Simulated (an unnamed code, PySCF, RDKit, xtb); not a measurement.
# Which structure has the formula SnSi2H4F+?, part 3 of 3

Task: start from the formula SnSi2H4F+ (charge +1), draw up candidate structures, narrow them down in stages, and characterise the one that lies lowest at 298.15 K.

xtb, the unnamed code and PySCF; isolated molecules. Earlier steps stand in the parts before.

## 14. Density, orbitals and dipole (PBE0/def2-TZVPD)

File input.yaml:

```yaml
crystal:
  periodic: [false, false, false]
  atoms:
    - {symbol: F, position_ang: [-0.001655, -1.235170, 0.648079]}
    - {symbol: Si, position_ang: [0.913723, -0.233535, 1.751381]}
    - {symbol: Si, position_ang: [2.515146, -1.915559, 2.078692]}
    - {symbol: Sn, position_ang: [0.953537, -3.297831, 0.352548]}
    - {symbol: H, position_ang: [-0.040219, 0.057635, 2.847788]}
    - {symbol: H, position_ang: [1.285125, 0.949306, 0.939094]}
    - {symbol: H, position_ang: [2.535530, -2.481983, 3.457523]}
    - {symbol: H, position_ang: [3.865291, -1.588977, 1.537428]}
basis:
  gaussian:
    orbitals: def2-TZVPD
total_charge: 1
magnetization:
  spin_polarized: false
hamiltonian:
  xc: pbe0
output: {forces: true, orbitals: {seedname: orbitals}}
```

Command:

```sh
$ dft run input.yaml --threads 1 --pin off --max-ram 2610MiB --events-out events.jsonl --progress --plain --runs-dir runs
```

What it wrote (excerpt; [...] marks lines left out):

```text
Warning: RAYON_NUM_THREADS=1 ignored (pool sized by the plan → 1); use --threads N
Functional definition: PBE0
  name "PBE0"
[...]
1481 factors; their error is unknown
[...]
mean field -24355.57288419 eV, -895.0507946936 hartree, gradient 3.8e-5 eV, S^2 0.000000; 0 other end points of the search recorded, 0 dependent functions left out
[...]
reference -24355.57292463 eV, -895.0507961799 hartree; 31, 31 occupied and 187, 187 virtual orbitals, 1481 factors
[...]
Atom 3 at     0.953537    -3.297831     0.352548 Å, force     0.068615     0.066791     0.078490 eV/Å
Atom 4 at    -0.040219     0.057635     2.847788 Å, force     0.049895    -0.014604    -0.115223 eV/Å
Atom 5 at     1.285125     0.949306     0.939094 Å, force    -0.066893    -0.093458     0.052755 eV/Å
Atom 6 at     2.535530    -2.481983     3.457523 Å, force     0.015732     0.053462    -0.123423 eV/Å
Atom 7 at     3.865291    -1.588977     1.537428 Å, force    -0.114335    -0.033759     0.064398 eV/Å
Dipole moment:     0.179989    -0.048267     0.102832 e Å
```

It took 30 s on 1 thread of Arm Neoverse N1, shared host; peak memory 0.62 GiB.

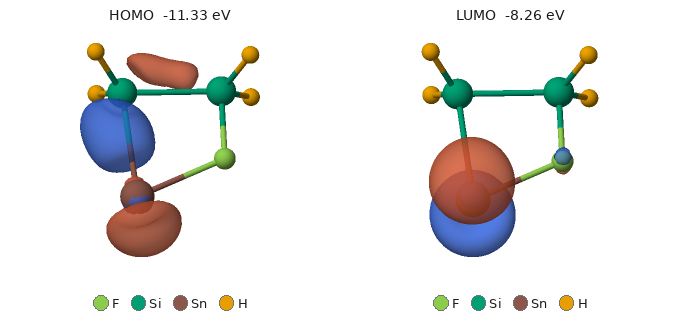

Frontier orbitals of this run, surfaces at ±0.2 Å^-3/2.

## 15. Frequencies after a tight-binding relaxation (GFN2-xTB)

File start.xyz:

```xyz
8
c786a
F     -0.001655    -1.235170     0.648079
Si     0.913723    -0.233535     1.751381
Si     2.515146    -1.915559     2.078692
Sn     0.953537    -3.297831     0.352548
H     -0.040219     0.057635     2.847788
H      1.285125     0.949306     0.939094
H      2.535530    -2.481983     3.457523
H      3.865291    -1.588977     1.537428
```

Command:

```sh
$ xtb start.xyz --gfn 2 --ohess tight --chrg 1
```

What it wrote (excerpt; [...] marks lines left out):

```text
[...]
         ::                     SUMMARY                     ::
         :::::::::::::::::::::::::::::::::::::::::::::::::::::
         :: total energy             -11.981400913409 Eh    ::
         :: gradient norm              0.000066255117 Eh/a0 ::
         :: HOMO-LUMO gap              1.672636144034 eV    ::
         ::.................................................::
         :: SCC energy               -12.022644838760 Eh    ::
         :: -> isotropic ES            0.095716294830 Eh    ::
         :: -> anisotropic ES         -0.024569730890 Eh    ::
         :: -> anisotropic XC         -0.008966124691 Eh    ::
         :: -> dispersion             -0.005297271013 Eh    ::
         :: repulsion energy           0.041243925351 Eh    ::
         :: add. restraining           0.000000000000 Eh    ::
         :: total charge               1.000000000000 e     ::
         :::::::::::::::::::::::::::::::::::::::::::::::::::::
[...]
          | TOTAL ENERGY              -11.981400913401 Eh   |
          | TOTAL ENTHALPY            -11.940476149332 Eh   |
          | TOTAL FREE ENERGY         -11.983690229898 Eh   |
          | GRADIENT NORM               0.000066180354 Eh/α |
[...]
```

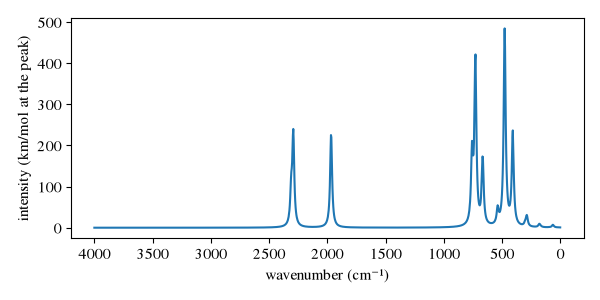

Harmonic infrared spectrum, unscaled, lines broadened by 10 cm⁻¹.

## 16. Electronic excitations (TD-CAM-B3LYP/def2-SVPD)

An in-house driver calls PySCF's response routines at TD-CAM-B3LYP/def2-SVPD; it has no typed input.

What it wrote:

```text
coarse grid: 36040 points
cycle   1  E = -889.8699645077  dE = -1.764e+01  |g| = 3.159e+00  |ddm| = 1.007e+01
cycle   2  E = -815.7506978194  dE =  7.412e+01  |g| = 1.067e+01  |ddm| = 2.387e+01
cycle   3  E = -894.1991261017  dE = -7.845e+01  |g| = 1.213e+00  |ddm| = 2.252e+01
cycle   4  E = -894.9691682411  dE = -7.700e-01  |g| = 4.093e-01  |ddm| = 3.263e+00
cycle   5  E = -895.0223119367  dE = -5.314e-02  |g| = 1.442e-01  |ddm| = 9.371e-01
cycle   6  E = -895.0265916738  dE = -4.280e-03  |g| = 8.738e-02  |ddm| = 2.274e-01
cycle   7  E = -895.0284126920  dE = -1.821e-03  |g| = 2.243e-02  |ddm| = 9.672e-02
cycle   8  E = -895.0286358664  dE = -2.232e-04  |g| = 9.622e-03  |ddm| = 3.890e-02
cycle   9  E = -895.0286888775  dE = -5.301e-05  |g| = 1.567e-03  |ddm| = 2.857e-02
cycle  10  E = -895.0286898828  dE = -1.005e-06  |g| = 3.445e-04  |ddm| = 4.487e-03
final grid: 70992 points
cycle  11  E = -895.0287670003  dE = -1.403e-07  |g| = 2.054e-04  |ddm| = 2.658e-03
cycle  12  E = -895.0287670108  dE = -1.057e-08  |g| = 2.102e-04  |ddm| = 5.878e-04
cycle  13  E = -895.0287670196  dE = -8.758e-09  |g| = 4.674e-05  |ddm| = 2.078e-04
cycle  14  E = -895.0287670205  dE = -9.156e-10  |g| = 1.432e-05  |ddm| = 1.010e-04
converged SCF energy = -895.0287670205

Static polarisability (au): isotropic 90.083, principal 69.516 86.854 113.878

Singlet excitations
state   eV       nm        f      main configurations
  1   1.6894    733.9   0.00187   H->L 0.99
  2   2.9892    414.8   0.00887   H->L+1 0.98
  3   4.3517    284.9   0.00013   H-1->L 0.98
  4   5.3825    230.3   0.04536   H-1->L+1 0.87
  5   5.5922    221.7   0.09054   H-2->L 0.47, H->L+2 0.38, H-1->L+1 0.08
  6   5.8624    211.5   0.20914   H-2->L 0.42, H->L+2 0.39, H->L+3 0.15
  7   6.0233    205.8   0.00138   H->L+4 0.98
  8   6.2807    197.4   0.00427   H-3->L 0.84

Triplet excitations (Tamm-Dancoff, eV): 1.0710 2.3019 4.2034
```

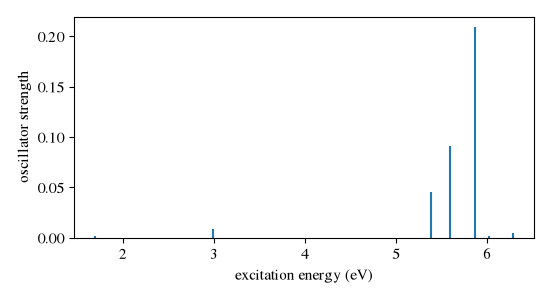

Vertical excitations as sticks.

The roots found:

| excited state | energy (eV) | strength |
| --- | --- | --- |
| 1 | 1.689 | 0.0019 |
| 2 | 2.989 | 0.0089 |
| 3 | 4.352 | 0.0001 |
| 4 | 5.383 | 0.0454 |
| 5 | 5.592 | 0.0905 |
| 6 | 5.862 | 0.2091 |
| 7 | 6.023 | 0.0014 |
| 8 | 6.281 | 0.0043 |

## 17. One electron fewer at the same geometry (PBE0/def2-TZVPD)

Edit input.yaml of step 14 so:

```diff
@@ -14,7 +14,7 @@
     orbitals: def2-TZVPD
-total_charge: 1
+total_charge: 2
 magnetization:
-  spin_polarized: false
+  spin_polarized: true
+  initial_magnetization: 1
 hamiltonian:
   xc: pbe0
-output: {forces: true, orbitals: {seedname: orbitals}}
```

Command:

```sh
$ dft run input.yaml --threads 1 --pin off --max-ram 2610MiB --events-out events.jsonl --progress --plain --runs-dir runs
```

What it wrote (excerpt; [...] marks lines left out):

```text
Warning: RAYON_NUM_THREADS=1 ignored (pool sized by the plan → 1); use --threads N
Functional definition: PBE0
  name "PBE0"
[...]
1481 factors; their error is unknown
[...]
mean field -24342.37989129 eV, -894.5659611474 hartree, gradient 4.2e-5 eV, S^2 0.758508; 0 other end points of the search recorded, 0 dependent functions left out
reference -24342.37993154 eV, -894.5659626262 hartree; 31, 30 occupied and 187, 188 virtual orbitals, 1481 factors
Total energy: -24342.37993154 eV, -894.5659626262 hartree
```

Run time: 44 s. Hardware: 1 thread of Arm Neoverse N1, shared host; peak memory 0.74 GiB.

Difference from the parent: 13.19 eV.

## 18. One electron more at the same geometry (PBE0/def2-TZVPD)

Edit input.yaml of step 17 so:

```diff
@@ -14,3 +14,2 @@
     orbitals: def2-TZVPD
-total_charge: 2
 magnetization:
@@ -19,2 +18,4 @@
 hamiltonian:
-  xc: pbe0
+  xc: {name: PBE0}
+scf:
+  lower_state_search: off
```

Command:

```sh
$ dft run input.yaml --threads 1 --pin off --max-ram 2610MiB --events-out events.jsonl --progress --plain --runs-dir runs
```

What it wrote (excerpt; [...] marks lines left out):

```text
Warning: RAYON_NUM_THREADS=1 ignored (pool sized by the plan → 1); use --threads N
Functional definition: PBE0
  name "PBE0"
[...]
1481 factors; their error is unknown
[...]
mean field -24362.07871482 eV, -895.2898795597 hartree, gradient 3.8e-6 eV, S^2 0.754738; 0 other end points of the search recorded, 0 dependent functions left out
reference -24362.07875626 eV, -895.2898810825 hartree; 32, 31 occupied and 186, 187 virtual orbitals, 1481 factors
Total energy: -24362.07875626 eV, -895.2898810825 hartree
Checks for a lower state left out: stability, starts, cluster_reference, orbital_swaps, neighbouring_geometries, increment
```

Wall time 29 s (1 thread of Arm Neoverse N1, shared host); peak memory 0.66 GiB.

Parent less the species with the added electron: 6.51 eV.

## 19. The triplet at the same geometry (PBE0/def2-TZVPD)

Edit input.yaml of step 18 so:

```diff
@@ -12,10 +12,5 @@
 basis:
-  gaussian:
-    orbitals: def2-TZVPD
-magnetization:
-  spin_polarized: true
-  initial_magnetization: 1
-hamiltonian:
-  xc: {name: PBE0}
-scf:
-  lower_state_search: off
+  gaussian: {orbitals: def2-TZVPD}
+magnetization: {spin_polarized: true, initial_magnetization: 2}
+total_charge: 1
+hamiltonian: {xc: pbe0}
```

Command:

```sh
$ dft run input.yaml --threads 1 --pin off --max-ram 2610MiB --events-out events.jsonl --progress --plain --runs-dir runs
```

What it wrote (excerpt; [...] marks lines left out):

```text
Warning: RAYON_NUM_THREADS=1 ignored (pool sized by the plan → 1); use --threads N
Functional definition: PBE0
  name "PBE0"
[...]
1481 factors; their error is unknown
[...]
mean field -24354.38679781 eV, -895.0072068231 hartree, gradient 3.5e-5 eV, S^2 2.006956; 2 other end points of the search recorded, 0 dependent functions left out
reference -24354.38684235 eV, -895.0072084599 hartree; 32, 30 occupied and 186, 188 virtual orbitals, 1481 factors
Total energy: -24354.38684235 eV, -895.0072084599 hartree
```

It took 54 s on 1 thread of Arm Neoverse N1, shared host; peak memory 0.75 GiB.

It lies 1.19 eV above the singlet.

## 20. Results

This closing draws on all 3 parts.

```
                                                       quantity                                                                                value
                                         lowest structure found                                                 [F]1[SiH2][SiH2][Sn]1 ‡, singlet, Cs
                                                  next finalist                           [SiH3][SiH]1[F][Sn]1 ‡, singlet, 12.2 kcal/mol higher in G
                      share at equilibrium, among the finalists                                                                              100.0 %
                                                         funnel  82 starts, 58 minima at GFN2-xTB, 20 screening runs, 5 rescued, 5 relaxed, 3 ranked
harmonic wavenumbers, lowest and highest (PBE0-D3(BJ)/def2-SVP)                                                                     69 and 2319 cm⁻¹
                            rotational constants, same geometry                                                        0.1286, 0.04765, 0.03569 cm⁻¹
                                  HOMO energy (PBE0/def2-TZVPD)                                                                            -11.33 eV
                                  LUMO energy (PBE0/def2-TZVPD)                                                                             -8.26 eV
                                HOMO–LUMO gap (PBE0/def2-TZVPD)                                                                              3.06 eV
                     lowest excitation (TD-CAM-B3LYP/def2-SVPD)                                                                  1.69 eV (f = 0.002)
                   strongest of the states computed, same level                                                                  5.86 eV (f = 0.209)
            lowest triplet excitation, same level, Tamm-Dancoff                                                                              1.07 eV
                                     vertical ionisation energy                                                                             13.19 eV
                 vertical recombination energy (electron added)                                                                              6.51 eV
                                  vertical triplet less singlet                                                                             +1.19 eV
```

**Reading.** The lowest structure found is `[F]1[SiH2][SiH2][Sn]1` ‡. Among the finalists first place is clear (12.2 kcal/mol); structures outside the list aren't covered. PBE0-D3(BJ)/def2-SVP, HF/def2-SVP and MP2/def2-SVP already put its bonding pattern lowest among the structures in one piece. Spin-orbit coupling, which matters for elements this heavy, is left out. 22 minima inside the window were never screened. Lowest found is not proven lowest: the search is finite, and each finalist counts with one conformer. Patterns outside the rules of the enumeration were met only by chance.

‡ marks the bonded skeleton alone, with all bonds drawn single: no Lewis structure was assigned that passes a check against the bond lengths.
